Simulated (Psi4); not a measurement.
**Energy and gradient calculation of CH7NSi (part 1 of 2)**

- system: CH7NSi, SMILES C[SiH2]N
- method: TPSSh/aug-cc-pVDZ, RKS (Psi4 1.11)

The geometry comes from this level: PBE0-D4/def2-TZVP.

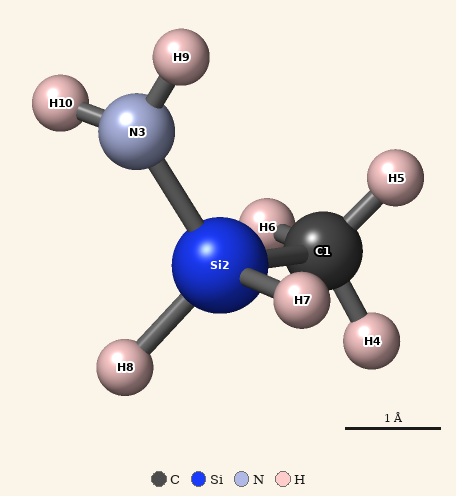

*The input geometry (ball-and-stick view, seen at a tilt; atoms are numbered from 1 in the order of the input).*

The input (run.py)
```python
import psi4

psi4.set_memory(1600000000)
psi4.set_num_threads(1)
psi4.set_output_file('psi4.out', False)

m = psi4.geometry("""
C     -1.164000     0.523700    -0.550500
Si     0.201300    -0.665200    -0.076700
N      1.478100    -0.020900     0.879700
H     -1.921800     0.016300    -1.155000
H     -0.773200     1.361000    -1.134500
H     -1.657900     0.930900     0.335700
H      0.818500    -1.192400    -1.324900
H     -0.399200    -1.784200     0.700500
H      2.165200     0.593000     0.474400
H      1.336200     0.186700     1.854400
symmetry c1
""")

psi4.set_options({
    'basis': 'aug-cc-pVDZ',
    'scf_type': 'df',
    'basis_guess': True,
})

E, wfn = psi4.gradient("tpssh", return_wfn=True)
print('gradient / Eh bohr^-1')
print(E.np.round(6))
print(f'energy = {wfn.energy():.10f} Eh')
```

Hardware: 1 thread of Intel Xeon @ 3.00GHz (Skylake/Cascade Lake), 64 GiB of memory available, shared host.

Launched with:
```bash
python run.py
```

What the program printed
```
Psi4 1.11 release

gradient() will perform analytic gradient computation.

  //>>>>>>>>>>>>>>>>>>>>>>>>>>>>>>>>>>>//
  //      Guess SCF, pcseg-0 Basis     //
  //<<<<<<<<<<<<<<<<<<<<<<<<<<<<<<<<<<<//

   => Loading Basis Set <=

    Name: PCSEG-0
    Role: ORBITAL
    Keyword: BASIS

         ---------------------------------------------------------
                           SCF Castup computation
         ---------------------------------------------------------
                                   SCF
                              RKS Reference
                        1 Threads,   1525 MiB Core
         ---------------------------------------------------------

  ==> Geometry <==

    Molecular point group: c1
    Full point group: C1

    Geometry (in Angstrom), charge = 0, multiplicity = 1:

       Center              X                  Y                   Z               Mass
    ------------   -----------------  -----------------  -----------------  -----------------
         C           -1.359398719321     0.728605231399    -0.604818580382    12.000000000000
         SI           0.005901280679    -0.460294768601    -0.131018580382    27.976926534650
         N            1.282701280679     0.184005231399     0.825381419618    14.003074004430
         H           -2.117198719321     0.221205231399    -1.209318580382     1.007825032230
         H           -0.968598719321     1.565905231399    -1.188818580382     1.007825032230
         H           -1.853298719321     1.135805231399     0.281381419618     1.007825032230
         H            0.623101280679    -0.987494768601    -1.379218580382     1.007825032230
         H           -0.594598719321    -1.579294768601     0.646181419618     1.007825032230
         H            1.969801280679     0.797905231399     0.420081419618     1.007825032230
         H            1.140801280679     0.391605231399     1.800081419618     1.007825032230

  Running in c1 symmetry.

  Rotational constants: A =      0.65016  B =      0.20023  C =      0.17165 [cm^-1]
  Rotational constants: A =  19491.30955  B =   6002.59850  C =   5145.99847 [MHz]
  Nuclear repulsion =  116.432124678707623

  Charge       = 0
  Multiplicity = 1
  Electrons    = 34
  Nalpha       = 17
  Nbeta        = 17

  ==> Algorithm <==

  SCF Algorithm Type is DF.
  DIIS enabled.
  MOM disabled.
  Fractional occupation disabled.
  Guess Type is SAD.
  Energy threshold   = 1.00e-08
  Density threshold  = 1.00e-08
  Integral threshold = 1.00e-12

  ==> Primary Basis <==

  Basis Set: PCSEG-0
    Blend: PCSEG-0
    Number of shells: 31
    Number of basis functions: 45
    Number of Cartesian functions: 45
    Spherical Harmonics?: true
    Max angular momentum: 1

  ==> DFT Potential <==

   => LibXC <=

    Version 7.1.2

   => Composite Functional: TPSSH <=

    TPSSh Hyb-GGA Exchange-Correlation Functional

    Deriv               =              1
    GGA                 =           TRUE
    Meta                =           TRUE

    Exchange Hybrid     =           TRUE
    MP2 Hybrid          =          FALSE

   => Exchange Functionals <=

    0.9000   Tao, Perdew, Staroverov & Scuseria

   => Exact (HF) Exchange <=

    0.1000               HF

   => Correlation Functionals <=

    1.0000   Tao, Perdew, Staroverov & Scuseria

   => LibXC Density Thresholds  <==

    XC_HYB_MGGA_XC_TPSSH:  1.00E-15

   => Molecular Quadrature <=

    Radial Scheme          =       TREUTLER
    Pruning Scheme         =           NONE
    Nuclear Scheme         =       TREUTLER

    Blocking Scheme        =         OCTREE
    BS radius alpha        =              1
    Pruning alpha          =              1
    Radial Points          =             75
    Spherical Points       =            302
    Total Points           =         215822
    Total Blocks           =           1640
    Max Points             =            256
    Max Functions          =             45
    Weights Tolerance      =       1.00E-15

   => Loading Basis Set <=

    Name: (PCSEG-0 AUX)
    Role: JKFIT
    Keyword: DF_BASIS_SCF

  ==> Integral Setup <==

  DFHelper Memory: AOs need 0.008 GiB; user supplied 0.546 GiB.
  SCF_SUBTYPE=INCORE selected. In-core MEM_DF algorithm will be used.
  Using in-core AOs.

  ==> MemDFJK: Density-Fitted J/K Matrices <==

    J tasked:                   Yes
    K tasked:                   Yes
    wK tasked:                   No
    Memory [MiB]:               559
    Algorithm:                 Core
    Schwarz Cutoff:           1E-12
    Mask sparsity (%):       0.6914
    Fitting Condition:        1E-10

   => Auxiliary Basis Set <=

  Basis Set: (PCSEG-0 AUX)
    Blend: DEF2-UNIVERSAL-JKFIT
    Number of shells: 130
    Number of basis functions: 406
    Number of Cartesian functions: 477
    Spherical Harmonics?: true
    Max angular momentum: 4

  Cached 100.0% of DFT collocation blocks in 0.572 [GiB].

  Minimum eigenvalue in the overlap matrix is 1.3307592874E-02.
  Reciprocal condition number of the overlap matrix is 2.7472091163E-03.
    Using symmetric orthogonalization.

  ==> Pre-Iterations <==

  SCF Guess: Superposition of Atomic Densities via on-the-fly atomic UHF (no occupation information).

   -------------------------
    Irrep   Nso     Nmo
   -------------------------
     A         45      45
   -------------------------
    Total      45      45
   -------------------------

  ==> Iterations <==

                           Total Energy        Delta E     RMS |[F,P]|

   @DF-RKS iter SAD:  -385.51512918533382   -3.85515e+02   0.00000e+00
   @DF-RKS iter   1:  -385.63754707060309   -1.22418e-01   1.99287e-02 ADIIS/DIIS
   @DF-RKS iter   2:  -385.31238740912761    3.25160e-01   2.51397e-02 ADIIS/DIIS
   @DF-RKS iter   3:  -385.97733028366207   -6.64943e-01   2.85989e-03 ADIIS/DIIS
   @DF-RKS iter   4:  -385.98353121655492   -6.20093e-03   1.66300e-03 ADIIS/DIIS
   @DF-RKS iter   5:  -385.98629411358684   -2.76290e-03   1.26766e-04 ADIIS/DIIS
   @DF-RKS iter   6:  -385.98631820556477   -2.40920e-05   1.78618e-05 DIIS
   @DF-RKS iter   7:  -385.98631859866174   -3.93097e-07   3.94180e-06 DIIS
   @DF-RKS iter   8:  -385.98631861966311   -2.10014e-08   4.88175e-07 DIIS
   @DF-RKS iter   9:  -385.98631862001275   -3.49644e-10   4.66691e-08 DIIS
   @DF-RKS iter  10:  -385.98631862001571   -2.95586e-12   6.91715e-09 DIIS
  Energy and wave function converged.

  ==> Post-Iterations <==

   Electrons on quadrature grid:
      Ntotal   =   34.0000383323 ; deviation = 3.833e-05

    Orbital Energies [Eh]
    ---------------------

    Doubly Occupied:

       1A    -65.962557     2A    -14.231110     3A    -10.104918
       4A     -5.158559     5A     -3.589828     6A     -3.588818
       7A     -3.588268     8A     -0.822267     9A     -0.682083
      10A     -0.512293    11A     -0.472312    12A     -0.403649
      13A     -0.395955    14A     -0.369414    15A     -0.326853
      16A     -0.321210    17A     -0.223106

    Virtual:

      18A      0.042561    19A      0.076664    20A      0.085403
      21A      0.103251    22A      0.146200    23A      0.149332
      24A      0.160357    25A      0.161421    26A      0.176431
      27A      0.306314    28A      0.539754    29A      0.585250
      30A      0.661700    31A      0.675639    32A      0.703691
      33A      0.781882    34A      0.788926    35A      0.805812
      36A      0.812781    37A      0.856830    38A      0.868084
      39A      0.944716    40A      0.969557    41A      1.024238
      42A      1.042437    43A      1.198038    44A      1.333702
      45A      1.402752

    Final Occupation by Irrep:
              A
    DOCC [    17 ]
    NA   [    17 ]
    NB   [    17 ]

  @DF-RKS Final Energy:  -385.98631862001571

   => Energetics <=

    Nuclear Repulsion Energy =            116.4321246787076234
    One-Electron Energy =                -761.2147177294812082
    Two-Electron Energy =                 291.1843501768556735
    DFT Exchange-Correlation Energy =     -32.3880757460977975
    Empirical Dispersion Energy =           0.0000000000000000
    VV10 Nonlocal Energy =                  0.0000000000000000
    Total Energy =                       -385.9863186200157088

Computation Completed

  //>>>>>>>>>>>>>>>>>>>>>>>>>>>>>>>>>>>//
  //               TPSSH               //
  //<<<<<<<<<<<<<<<<<<<<<<<<<<<<<<<<<<<//

   => Loading Basis Set <=

    Name: AUG-CC-PVDZ
    Role: ORBITAL
    Keyword: BASIS

         ---------------------------------------------------------
                                   SCF
                              RKS Reference
                        1 Threads,   1525 MiB Core
         ---------------------------------------------------------

  ==> Geometry <==

    Molecular point group: c1
    Full point group: C1

    Geometry (in Angstrom), charge = 0, multiplicity = 1:

       Center              X                  Y                   Z               Mass
    ------------   -----------------  -----------------  -----------------  -----------------
         C           -1.359398719321     0.728605231399    -0.604818580382    12.000000000000
         SI           0.005901280679    -0.460294768601    -0.131018580382    27.976926534650
         N            1.282701280679     0.184005231399     0.825381419618    14.003074004430
         H           -2.117198719321     0.221205231399    -1.209318580382     1.007825032230
         H           -0.968598719321     1.565905231399    -1.188818580382     1.007825032230
         H           -1.853298719321     1.135805231399     0.281381419618     1.007825032230
         H            0.623101280679    -0.987494768601    -1.379218580382     1.007825032230
         H           -0.594598719321    -1.579294768601     0.646181419618     1.007825032230
         H            1.969801280679     0.797905231399     0.420081419618     1.007825032230
         H            1.140801280679     0.391605231399     1.800081419618     1.007825032230

  Running in c1 symmetry.

  Rotational constants: A =      0.65016  B =      0.20023  C =      0.17165 [cm^-1]
  Rotational constants: A =  19491.30955  B =   6002.59850  C =   5145.99847 [MHz]
  Nuclear repulsion =  116.432124678707623

  Charge       = 0
  Multiplicity = 1
  Electrons    = 34
  Nalpha       = 17
  Nbeta        = 17

  ==> Algorithm <==

  SCF Algorithm Type is DF.
  DIIS enabled.
  MOM disabled.
  Fractional occupation disabled.
  Guess Type is SAD.
  Energy threshold   = 1.00e-08
  Density threshold  = 1.00e-08
  Integral threshold = 1.00e-12

  ==> Primary Basis <==

  Basis Set: AUG-CC-PVDZ
    Blend: AUG-CC-PVDZ
    Number of shells: 64
    Number of basis functions: 136
    Number of Cartesian functions: 142
    Spherical Harmonics?: true
    Max angular momentum: 2

  ==> DFT Potential <==

   => LibXC <=

    Version 7.1.2

   => Composite Functional: TPSSH <=

    TPSSh Hyb-GGA Exchange-Correlation Functional

    Deriv               =              1
    GGA                 =           TRUE
    Meta                =           TRUE

    Exchange Hybrid     =           TRUE
    MP2 Hybrid          =          FALSE

   => Exchange Functionals <=

    0.9000   Tao, Perdew, Staroverov & Scuseria

   => Exact (HF) Exchange <=

    0.1000               HF

   => Correlation Functionals <=

    1.0000   Tao, Perdew, Staroverov & Scuseria

   => LibXC Density Thresholds  <==

    XC_HYB_MGGA_XC_TPSSH:  1.00E-15

   => Molecular Quadrature <=

    Radial Scheme          =       TREUTLER
    Pruning Scheme         =           NONE
    Nuclear Scheme         =       TREUTLER
```

Time and hardware: the Psi4 run behind this (10 atoms in its input) needed 56 s of wall time on one thread of Intel Xeon Platinum 8275CL (Skylake/Cascade Lake). The machine was shared, so the time is rough.
